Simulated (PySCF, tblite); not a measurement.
# C₅H₁₄AlFS: geometry, infrared bands and NMR shifts

What infrared bands and NMR shifts should C₅H₁₄AlFS (`CCCC[S@@+]([AlH3-])CF`) show?

The runs use tblite 0.8.0 and PySCF 2.14.0, with density-fitted response routines of our own; the level of theory stands in each step. All values are computed, except where a source is named. Atoms are numbered from 0 throughout.

### Step 1. The molecule as given

22 atoms, charge 0, multiplicity 1; geometry from: force field or distance geometry start.

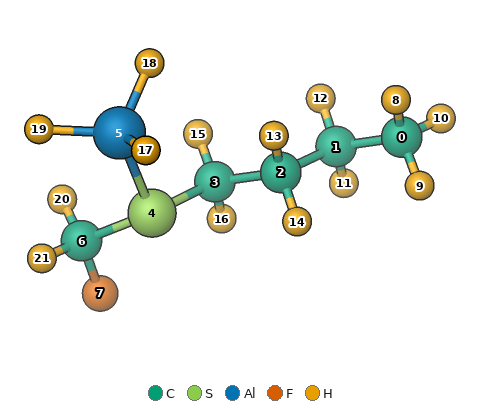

The starting geometry (carbon teal, sulfur green, aluminium blue, fluorine orange, hydrogen amber), atoms numbered; sticks join atoms by distance.

### Step 2. Optimising the geometry with GFN2-xTB

The job: settings as JSON, then the geometry in Å.

```
{"job": {"kind": "relax", "xc": "GFN2-xTB", "basis": "xTB"}, "charge": 0, "multiplicity": 1}
C     -3.435500    -0.686500    -0.246400
C     -2.262100     0.171700    -0.697700
C     -1.011100    -0.123500     0.173400
C      0.166700     0.740400    -0.287700
S      1.591800     0.405400     0.750500
Al     2.444200    -1.606200     0.282100
C      2.836000     1.650600     0.455500
F      2.349300     2.891200     0.825900
H     -3.198700    -1.766700    -0.345300
H     -3.708600    -0.463900     0.816000
H     -4.326800    -0.456400    -0.884800
H     -2.536400     1.237900    -0.600100
H     -2.038500    -0.053400    -1.744200
H     -0.751500    -1.197100     0.080600
H     -1.252300     0.112700     1.237300
H      0.420900     0.510100    -1.324500
H     -0.090200     1.813200    -0.190800
H      2.165600    -2.597800     1.507700
H      1.758200    -2.178100    -1.029100
H      4.028400    -1.469400     0.058100
H      3.107200     1.665200    -0.611300
H      3.732900     1.420100     1.069200
```

The run is started by

```
$ OMP_NUM_THREADS=1 python probes_run.py task.json out
```

This one command runs all jobs of the session in turn.

The log of the run:

```text
step      E/eV     max force
  0    -731.37105    3.618
  1    -731.67753    2.559
  2    -731.96084    0.954
  3    -732.02373    0.560
  4    -732.06315    0.323
  5    -732.07981    0.285
  6    -732.09300    0.256
  7    -732.10138    0.197
  8    -732.10729    0.167
  9    -732.11201    0.164
 10    -732.11718    0.194
 11    -732.12279    0.243
 12    -732.13016    0.258
 13    -732.13996    0.229
 14    -732.14995    0.224
 15    -732.15694    0.178
 16    -732.16140    0.145
 17    -732.16528    0.139
 18    -732.16993    0.170
 19    -732.17462    0.186
 20    -732.17834    0.156
 21    -732.18189    0.149
 22    -732.18647    0.186
 23    -732.19188    0.237
 24    -732.19706    0.223
 25    -732.20086    0.179
 26    -732.20341    0.157
 27    -732.20568    0.144
 28    -732.20794    0.115
 29    -732.20988    0.107
 30    -732.21142    0.085
 31    -732.21283    0.091
 32    -732.21436    0.129
 33    -732.21600    0.142
 34    -732.21750    0.110
 35    -732.21881    0.099
 36    -732.22032    0.127
 37    -732.22253    0.194
 38    -732.22555    0.223
 39    -732.22856    0.164
 40    -732.23059    0.080
 41    -732.23179    0.073
 42    -732.23283    0.099
 43    -732.23424    0.113
 44    -732.23580    0.096
 45    -732.23721    0.084
 46    -732.23852    0.084
 47    -732.24025    0.138
 48    -732.24276    0.191
 49    -732.24574    0.141
 50    -732.24902    0.128
 51    -732.25143    0.115
 52    -732.25365    0.130
 53    -732.25660    0.141
 54    -732.25932    0.131
 55    -732.26116    0.101
 56    -732.26270    0.116
 57    -732.26460    0.109
 58    -732.26922    0.175
 59    -732.27375    0.211
 60    -732.27857    0.161
 61    -732.28279    0.123
 62    -732.28622    0.117
 63    -732.28900    0.191
 64    -732.29114    0.220
 65    -732.29364    0.180
 66    -732.29583    0.097
 67    -732.29860    0.099
 68    -732.29988    0.096
 69    -732.30277    0.091
 70    -732.30432    0.080
 71    -732.30528    0.060
 72    -732.30582    0.055
 73    -732.30656    0.066
 74    -732.30753    0.068
 75    -732.30871    0.079
 76    -732.30986    0.085
 77    -732.31092    0.072
 78    -732.31195    0.067
 79    -732.31298    0.081
 80    -732.31393    0.075
 81    -732.31473    0.078
 82    -732.31544    0.072
 83    -732.31615    0.059
 84    -732.31683    0.075
 85    -732.31737    0.065
 86    -732.31778    0.049
 87    -732.31816    0.049
 88    -732.31867    0.060
 89    -732.31938    0.072
 90    -732.32024    0.069
 91    -732.32112    0.065
 92    -732.32189    0.074
 93    -732.32259    0.080
 94    -732.32317    0.051
 95    -732.32357    0.036
 96    -732.32381    0.029
 97    -732.32399    0.035
 98    -732.32421    0.034
 99    -732.32446    0.027
100    -732.32469    0.036
101    -732.32491    0.039
102    -732.32514    0.037
103    -732.32541    0.040
104    -732.32575    0.034
105    -732.32615    0.047
106    -732.32658    0.060
107    -732.32703    0.055
108    -732.32746    0.033
109    -732.32779    0.031
110    -732.32801    0.032
111    -732.32820    0.034
112    -732.32841    0.033
113    -732.32866    0.031
114    -732.32897    0.035
115    -732.32930    0.042
116    -732.32968    0.040
117    -732.33014    0.037
118    -732.33063    0.040
119    -732.33109    0.039
120    -732.33148    0.036
121    -732.33182    0.040
122    -732.33215    0.037
123    -732.33244    0.036
124    -732.33267    0.034
125    -732.33281    0.027
126    -732.33289    0.020
127    -732.33297    0.019
128    -732.33307    0.024
129    -732.33322    0.030
130    -732.33339    0.032
131    -732.33357    0.031
132    -732.33377    0.034
133    -732.33402    0.034
134    -732.33438    0.041
135    -732.33486    0.057
136    -732.33542    0.064
137    -732.33594    0.043
138    -732.33637    0.046
139    -732.33674    0.041
140    -732.33710    0.055
141    -732.33740    0.053
142    -732.33761    0.033
143    -732.33776    0.031
144    -732.33791    0.029
145    -732.33809    0.031
146    -732.33817    0.022
147    -732.33825    0.016
148    -732.33830    0.013
149    -732.33834    0.016
150    -732.33838    0.017
151    -732.33844    0.017
152    -732.33850    0.018
153    -732.33859    0.019
154    -732.33868    0.022
155    -732.33880    0.028
156    -732.33893    0.028
157    -732.33906    0.023
158    -732.33918    0.022
159    -732.33930    0.018
160    -732.33944    0.024
161    -732.33959    0.025
162    -732.33971    0.019
163    -732.33979    0.016
164    -732.33984    0.015
165    -732.33987    0.015
166    -732.33989    0.009
```

Step by step: (not every step is listed)

| step | energy from step 0 (eV) | largest force (eV/Å) |
| --- | --- | --- |
| 0 | 0.0000 | 3.6182 |
| 1 | -0.3065 | 2.5591 |
| 2 | -0.5898 | 0.9542 |
| 3 | -0.6527 | 0.5600 |
| 4 | -0.6921 | 0.3228 |
| 5 | -0.7088 | 0.2848 |
| 6 | -0.7219 | 0.2558 |
| 7 | -0.7303 | 0.1966 |
| 8 | -0.7362 | 0.1668 |
| 23 | -0.8208 | 0.2366 |
| 38 | -0.8545 | 0.2232 |
| 53 | -0.8856 | 0.1405 |
| 68 | -0.9288 | 0.0958 |
| 83 | -0.9451 | 0.0592 |
| 98 | -0.9532 | 0.0336 |
| 113 | -0.9576 | 0.0305 |
| 128 | -0.9620 | 0.0244 |
| 143 | -0.9667 | 0.0309 |
| 158 | -0.9681 | 0.0221 |
| 161 | -0.9685 | 0.0252 |
| 162 | -0.9687 | 0.0193 |
| 163 | -0.9687 | 0.0163 |
| 164 | -0.9688 | 0.0149 |
| 165 | -0.9688 | 0.0153 |
| 166 | -0.9688 | 0.0088 |

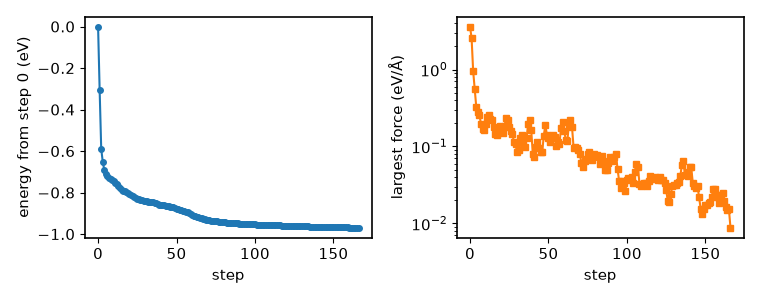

Energy and largest force along the relaxation.

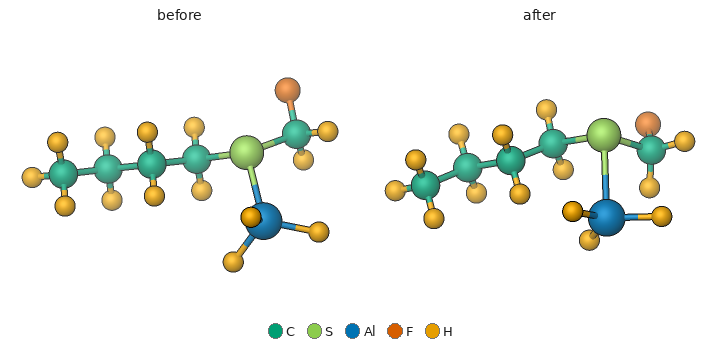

Before and after, at one scale.

Distances of close pairs at the start and the end, largest changes first:

| bond | before (Å) | after (Å) | change (Å) |
| --- | --- | --- | --- |
| S4–Al5 | 2.234 | 2.470 | +0.236 |
| Al5–H17 | 1.601 | 1.560 | -0.041 |
| C3–S4 | 1.795 | 1.833 | +0.038 |
| Al5–H19 | 1.606 | 1.572 | -0.034 |
| C0–H10 | 1.120 | 1.087 | -0.033 |
| C0–H9 | 1.119 | 1.087 | -0.032 |
| S4–C6 | 1.785 | 1.815 | +0.030 |
| C6–F7 | 1.383 | 1.355 | -0.028 |

The end geometry stands in the next job.

### Step 3. Infrared spectrum with GFN2-xTB

The job: settings as JSON, then the geometry in Å.

```
{"job": {"kind": "ir", "xc": "GFN2-xTB", "basis": "xTB"}, "charge": 0, "multiplicity": 1}
C     -3.193187    -0.918254    -0.386312
C     -2.145193     0.169229    -0.583112
C     -0.929446    -0.066034     0.309843
C      0.125669     1.003780     0.098734
S      1.563588     0.690563     1.191168
Al     2.082010    -1.548905     0.286405
C      2.892630     1.346402     0.142886
F      2.612155     2.611009    -0.256073
H     -2.773584    -1.894798    -0.614923
H     -3.542902    -0.927965     0.643127
H     -4.046700    -0.747947    -1.037540
H     -2.580389     1.144216    -0.352129
H     -1.827182     0.185242    -1.627375
H     -0.487298    -1.044982     0.078166
H     -1.234103    -0.076199     1.358437
H      0.489063     0.993926    -0.929341
H     -0.250039     1.998316     0.340952
H      1.172305    -2.365336     1.256069
H      1.628048    -1.217003    -1.187584
H      3.619673    -1.401197     0.575769
H      3.007998     0.720111    -0.753185
H      3.806476     1.365209     0.740363
```

The log of the run:

```text
mode    cm-1     km/mol
  1      46.7      0.20
  2      65.2      1.55
  3      69.1      0.44
  4     106.1      2.76
  5     118.5      2.29
  6     125.6      1.82
  7     169.3      0.70
  8     212.7      1.44
  9     235.5      0.30
 10     269.8      5.00
 11     290.9      1.24
 12     317.2      0.95
 13     364.2      7.04
 14     424.5      3.38
 15     478.8     13.11
 16     517.1     13.14
 17     695.7     59.94
 18     738.4      7.20
 19     758.6    116.58
 20     765.4    250.95
 21     780.1    490.06
 22     787.1    328.36
 23     810.2      7.52
 24     883.9      4.53
 25     927.1      0.87
 26     942.7      8.01
 27    1048.6     50.07
 28    1052.9     67.81
 29    1073.3      1.73
 30    1103.4      0.60
 31    1121.5      4.64
 32    1175.3      5.37
 33    1202.4      0.04
 34    1219.7      5.82
 35    1237.1     12.12
 36    1251.2      2.06
 37    1270.6      1.20
 38    1298.0      4.66
 39    1355.9      4.56
 40    1379.7      2.34
 41    1416.4      2.01
 42    1434.8      3.19
 43    1464.3      0.12
 44    1492.2      0.49
 45    1499.8      4.03
 46    1502.3      2.26
 47    1624.5    238.45
 48    1666.0    231.46
 49    1712.9    301.74
 50    2861.5      8.72
 51    2893.4     42.73
 52    2971.3     22.26
 53    2972.8      7.94
 54    2979.7      2.91
 55    2982.9      5.46
 56    2988.9     18.86
 57    2991.3     44.81
 58    3040.9     43.20
 59    3043.0     41.28
 60    3046.6     25.31
```

Which atoms move in the most intense modes:

| cm⁻¹ | km/mol | atoms |
| --- | --- | --- |
| 759 | 116.6 | H19 17 %, H17 17 %, H13 11 %, H14 10 % |
| 765 | 250.9 | H17 29 %, H18 29 % |
| 780 | 490.1 | H18 51 %, H19 17 %, H17 15 % |
| 787 | 328.4 | H19 48 %, H17 19 %, H18 16 % |
| 1053 | 67.8 | C6 34 %, F7 24 %, H15 13 %, H16 10 % |
| 1624 | 238.4 | H18 96 % |
| 1666 | 231.5 | H19 95 % |
| 1713 | 301.7 | H17 94 % |

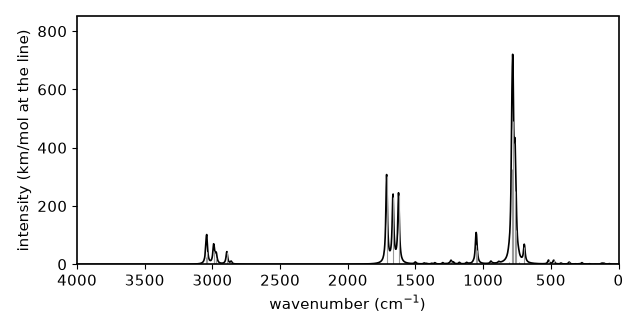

The infrared spectrum from these modes, unscaled. Lines are broadened to a width of 14 cm⁻¹ (Lorentzian).

### Step 4. NMR shieldings: PBE0/pcSseg-1

Same as in step 3 but for these lines:

```diff
@@ -1,2 +1,2 @@
-{"job": {"kind": "ir", "xc": "GFN2-xTB", "basis": "xTB"}, "charge": 0, "multiplicity": 1}
+{"job": {"kind": "nmr", "xc": "PBE0", "basis": "pcSseg-1"}, "charge": 0, "multiplicity": 1}
 C     -3.193187    -0.918254    -0.386312
```

Method: GIAO PBE0/pcSseg-1 NMR shielding, non-relativistic, gas phase.

The log of the run:

```text
coarse grid: 18448 points
cycle   1  E = -938.6178491738  dE =  5.283e-01  |g| = 5.514e-01  |ddm| = 3.969e+00
cycle   2  E = -938.5824667477  dE =  3.538e-02  |g| = 7.374e-01  |ddm| = 8.961e-01
cycle   3  E = -938.6821476668  dE = -9.968e-02  |g| = 6.648e-02  |ddm| = 5.081e-01
cycle   4  E = -938.6828265834  dE = -6.789e-04  |g| = 3.085e-02  |ddm| = 7.502e-02
cycle   5  E = -938.6830353410  dE = -2.088e-04  |g| = 5.334e-03  |ddm| = 2.739e-02
cycle   6  E = -938.6830414968  dE = -6.156e-06  |g| = 1.432e-03  |ddm| = 5.456e-03
final grid: 166488 points
cycle   7  E = -938.7405387686  dE = -6.373e-05  |g| = 9.891e-03  |ddm| = 3.967e-02
cycle   8  E = -938.7405273203  dE =  1.145e-05  |g| = 1.221e-02  |ddm| = 1.733e-02
cycle   9  E = -938.7405622763  dE = -3.496e-05  |g| = 7.252e-04  |ddm| = 9.973e-03
cycle  10  E = -938.7405623759  dE = -9.965e-08  |g| = 2.570e-04  |ddm| = 9.033e-04
cycle  11  E = -938.7405623876  dE = -1.169e-08  |g| = 6.991e-05  |ddm| = 2.229e-04
cycle  12  E = -938.7405623887  dE = -1.065e-09  |g| = 1.773e-05  |ddm| = 8.708e-05
cycle  13  E = -938.7405623887  dE = -6.639e-11  |g| = 5.244e-06  |ddm| = 2.007e-05
converged SCF energy = -938.7405623887

GIAO shielding tensors (ppm)
atom      isotropic    diamagn.    paramagn.     s11        s22        s33       span
  0 C      170.466     244.421     -73.954    159.134    164.323    187.942     28.807
  1 C      159.365     246.951     -87.586    147.432    156.806    173.857     26.424
  2 C      152.244     252.742    -100.498    136.462    146.459    173.810     37.348
  3 C      143.808     254.511    -110.703    121.588    140.373    169.463     47.875
  4 S      532.627    1059.187    -526.560    362.932    526.418    708.532    345.600
  5 Al     417.106     795.666    -378.560    392.705    419.476    439.136     46.431
  6 C       90.197     246.596    -156.398     48.472     84.855    137.265     88.794
  7 F      391.024     474.429     -83.406    325.926    386.173    460.972    135.045
  8 H       30.604      29.001       1.603     26.063     29.490     36.260     10.197
  9 H       30.697      28.365       2.332     26.403     28.907     36.781     10.378
 10 H       30.403      26.237       4.166     25.585     27.411     38.213     12.629
 11 H       30.375      31.160      -0.786     25.045     30.443     35.636     10.590
 12 H       30.366      31.855      -1.489     25.326     30.801     34.972      9.646
 13 H       29.145      34.765      -5.620     22.500     30.340     34.594     12.094
 14 H       30.361      34.368      -4.007     25.349     31.570     34.163      8.814
 15 H       29.318      34.468      -5.150     24.582     30.457     32.914      8.332
 16 H       28.608      33.015      -4.407     22.462     29.195     34.166     11.704
 17 H       27.464      29.900      -2.436     24.129     26.323     31.939      7.810
 18 H       27.918      31.072      -3.154     25.040     27.949     30.765      5.725
 19 H       28.004      30.041      -2.037     24.244     26.820     32.948      8.704
 20 H       25.870      29.528      -3.658     20.028     28.342     29.241      9.214
 21 H       25.896      28.518      -2.622     20.921     25.934     30.834      9.913
```

It took 51 s on 1 thread of Arm Neoverse V1, shared host; peak memory 1 GiB.

The references, computed at this level on geometries of the same kind, shield at (ppm): 1H TMS 31.72, 13C TMS 186.9, 19F CFCl3 170.9, 33S CS2 504, 27Al AlH4- 490.0. Their shielding less the atom's gives the shift. The references are single molecules in the gas phase, so shifts against H2O, NH3, PH3, H3PO4 or CFCl3 are not on the usual liquid scales and can be off by tens of ppm. Shifts against hydride references such as AlH4− lie on their own scale. Atoms listed in one row are averaged.

| atoms | environment | σ (ppm) | δ (ppm) |
| --- | --- | --- | --- |
| C6 | sp3 CH2 bonded to F and S | 90.2 | 96.7 |
| C3 | sp3 CH2 bonded to S | 143.8 | 43.1 |
| C2 | sp3 CH2 | 152.2 | 34.7 |
| C1 | sp3 CH2 | 159.4 | 27.6 |
| C0 | methyl carbon | 170.5 | 16.5 |
| H20 | hydrogen on an sp3 CH2 bonded to F and S | 25.87 | 5.85 |
| H21 | hydrogen on an sp3 CH2 bonded to F and S | 25.90 | 5.82 |
| H17, H18, H19 | hydrogen on an aluminium bonded to S | 27.80 | 3.92 |
| H16 | hydrogen on an sp3 CH2 bonded to S | 28.61 | 3.11 |
| H13 | hydrogen on an sp3 CH2 | 29.14 | 2.57 |
| H15 | hydrogen on an sp3 CH2 bonded to S | 29.32 | 2.40 |
| H14 | hydrogen on an sp3 CH2 | 30.36 | 1.36 |
| H12 | hydrogen on an sp3 CH2 | 30.37 | 1.35 |
| H11 | hydrogen on an sp3 CH2 | 30.37 | 1.34 |
| H8, H9, H10 | hydrogen on a methyl carbon | 30.57 | 1.15 |
| S4 | sulfur bonded to 2 C, Al | 533 | -29 |
| Al5 | aluminium bonded to S, 3 H | 417.1 | 72.9 |
| F7 | fluorine on an sp3 carbon | 391.0 | -220.1 |

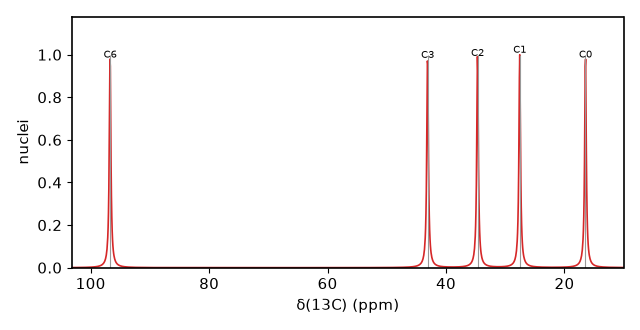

13C lines at the computed shifts, without couplings. Lines are broadened to a width of 0.32 ppm (Lorentzian).

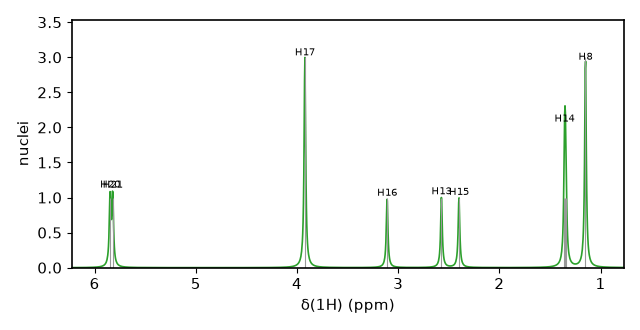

1H lines at the computed shifts, without couplings. Lines are broadened to a width of 0.02 ppm (Lorentzian).

The run also stored atomic charges by several schemes (e):

| atoms | Mulliken | IAO | Hirshfeld | ESP fit |
| --- | --- | --- | --- | --- |
| C0 | -0.26 | -0.42 | -0.11 | -0.28 |
| C1 | -0.27 | -0.24 | -0.06 | 0.06 |
| C2 | -0.28 | -0.24 | -0.06 | 0.09 |
| C3 | -0.31 | -0.32 | -0.06 | -0.29 |
| S4 | -0.06 | 0.25 | 0.15 | -0.12 |
| Al5 | 0.58 | 0.35 | 0.28 | 0.74 |
| C6 | 0.07 | -0.03 | 0.03 | 0.14 |
| F7 | -0.31 | -0.30 | -0.10 | -0.21 |

Mulliken charges:

C0 -0.26; C1 -0.27; C2 -0.28; C3 -0.31; S4 -0.06; Al5 0.58; C6 0.07; F7 -0.31; H8 0.12; H9 0.11; H10 0.12; H11 0.12; H12 0.12; H13 0.17; H14 0.14; H15 0.17; H16 0.17; H17 -0.24; H18 -0.26; H19 -0.26; H20 0.18; H21 0.17

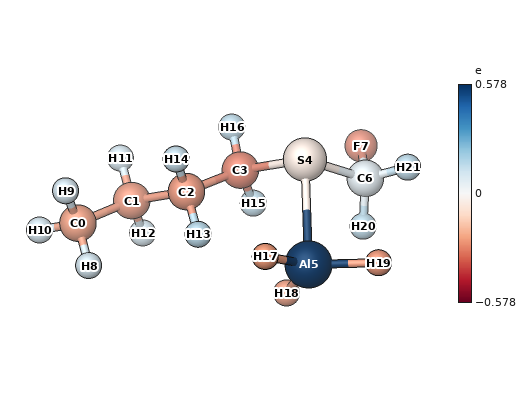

Mulliken charges, as colours on the atoms.

Mayer bond orders: C0–C1 1.07, C1–C2 1.04, C2–C3 1.02, C3–S4 0.93, S4–Al5 0.33, S4–C6 0.97, C6–F7 0.89.

### Step 5. Results

| quantity | value |
| --- | --- |
| strongest single infrared mode (GFN2-xTB) | 780 cm⁻¹, 490 km/mol |
| zero-point energy (GFN2-xTB) | 107.6 kcal/mol |
| 13C shifts against TMS (PBE0/pcSseg-1) | 96.7, 43.1, 34.7, 27.6, 16.5 ppm |
| 1H shifts against TMS (PBE0/pcSseg-1, means over atoms taken as alike) | 5.85, 5.82, 3.92, 3.11, 2.57, 2.40, 1.36, 1.35, 1.34, 1.15 ppm |
| 33S shifts against CS2 (PBE0/pcSseg-1) | -29 ppm |
| 27Al shifts against AlH4- (PBE0/pcSseg-1) | 72.9 ppm |
| 19F shifts against CFCl3 (PBE0/pcSseg-1) | -220.1 ppm |

What this shows: Over 166 steps the energy fell by 0.969 eV; of the close pairs, S4–Al5 changed most, 2.234 to 2.470 Å. All 60 modes are real, so the xTB geometry is a minimum. The strongest single mode, at 780 cm⁻¹, moves mainly H18. GFN2-xTB is a fitted tight-binding method: band positions and strengths are rough. Its intensities can rank the bands wrongly. The most deshielded carbon is C6 (sp3 CH2 bonded to F and S), at 96.7 ppm: pulled downfield by the heteroatom. At PBE0/pcSseg-1: The widest tensor belongs to S4: span 346 ppm, with a paramagnetic part of -527 ppm.
